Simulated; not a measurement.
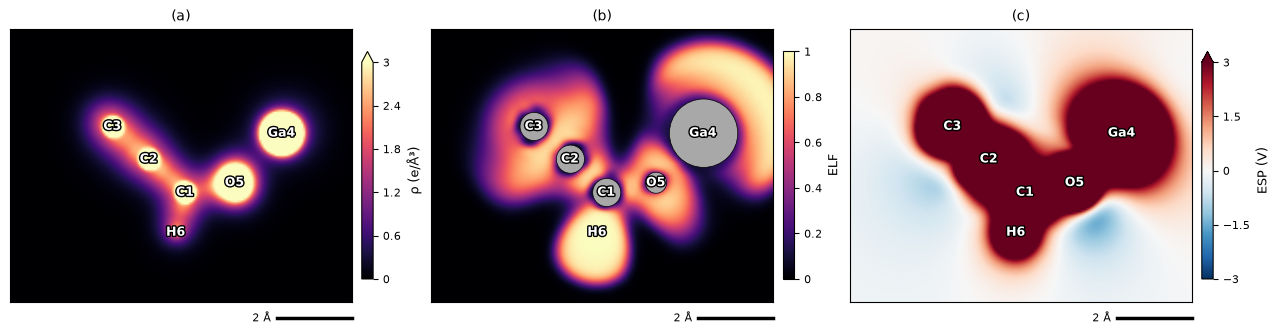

Figure 1: C3H3GaO. (a) total electron density; (b) ELF; (c) electrostatic potential on the plane of atoms C2, C1 and H6. Grey discs cover the atomic cores in the ELF map.

Geometry: B3LYP-D3(BJ)/def2-SVP.

All numbers below come from isolated molecule in a Gaussian basis; Kohn-Sham density functional theory, functional PBE0.

```csv
atom,x (Å),y (Å),z (Å)
C,0.5692,-0.7408,-0.7819
C,1.6848,-1.3837,-1.0731
C,2.7983,-2.0101,-1.3671
Ga,-1.3115,-2.8216,0.4012
O,-0.5402,-1.2766,-0.2355
H,0.4984,0.3371,-0.9902
H,3.6221,-2.1001,-0.6458
H,2.9622,-2.4735,-2.3497
```

> Interpret the plot.

The plane passes through C, Ga, O and H nuclei. C–C (1.31 Å): ρ is about 2.4 e/Å³ halfway; the ELF peaks at about 0.90 between the atoms: a short, multiple covalent bond. C–O (1.35 Å): the density is about 2.3 e/Å³ at the midpoint, with its minimum of 2 e/Å³ about 0.5 Å from C; the ELF peaks at about 0.85 between the atoms: a shared but strongly polarised pair. Ga–O (1.84 Å): ρ is about 0.76 e/Å³ halfway; the ELF peaks at about 0.85 in the valence shell of O, 0.6 Å from its nucleus, and is about 0.20 at the midpoint. C–H (1.10 Å): ρ is about 2 e/Å³ halfway; the ELF climbs to about 1 towards the hydrogen, as it does in any bond to H; a covalent bond by its length. The ELF also peaks beside O5, away from the bonds: lone-pair regions. Outside the dense part of the molecule the potential is most negative (−1.5 V) near O5.

The run behind this (8 atoms in its input) needed 9.3 s of wall time on 2 threads of Arm Neoverse V1. The command was `dft run input.yaml --threads 2 --pin off --max-ram 4350MiB --events-out events.jsonl --progress --plain --runs-dir runs`. The host was shared, and the program was a development build.
